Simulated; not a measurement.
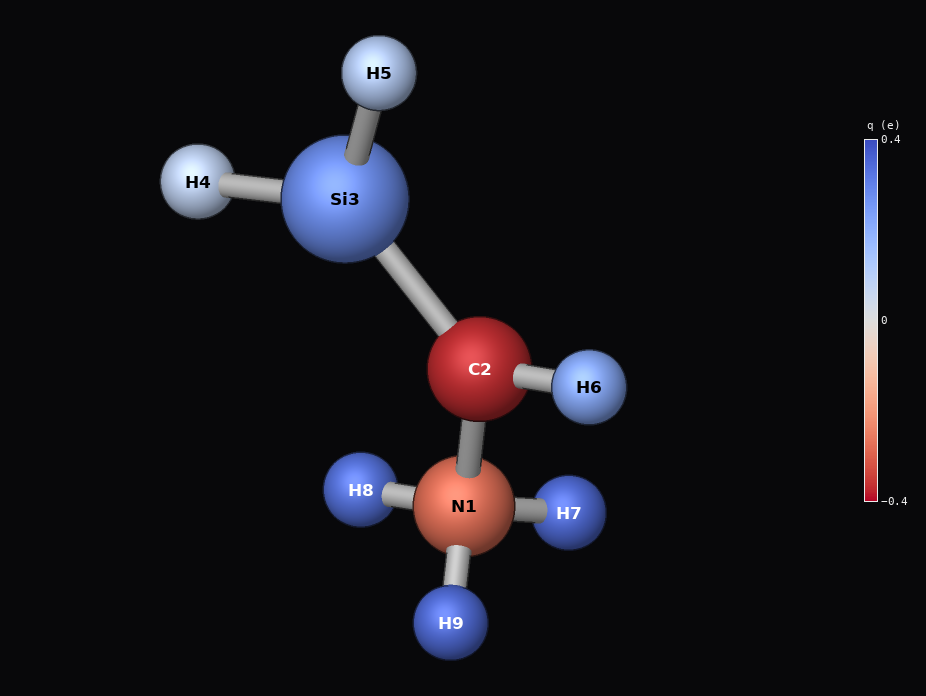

Atoms are coloured by their Mulliken charges. State: charge +1, singlet. Computed geometry: PBE0-D4/def2-TZVP optimisation. No frequency run is at hand to confirm it as a minimum. Properties computed with RKS PBE0-D4/def2-TZVP.

List the Mulliken charges.

```tsv
atom	value (e)
N1	−0.27
C2	−0.37
Si3	0.27
H4	0.08
H5	0.10
H6	0.20
H7	0.34
H8	0.32
H9	0.34
```

Mulliken values depend strongly on the basis set and can even reverse the polarity of a bond.

Run time: the PBE0-D4/def2-TZVP run behind this (9 atoms in its input) needed 16 s of wall time on 2 threads of Arm Neoverse V2. The host was shared with other jobs. The program was a development build.
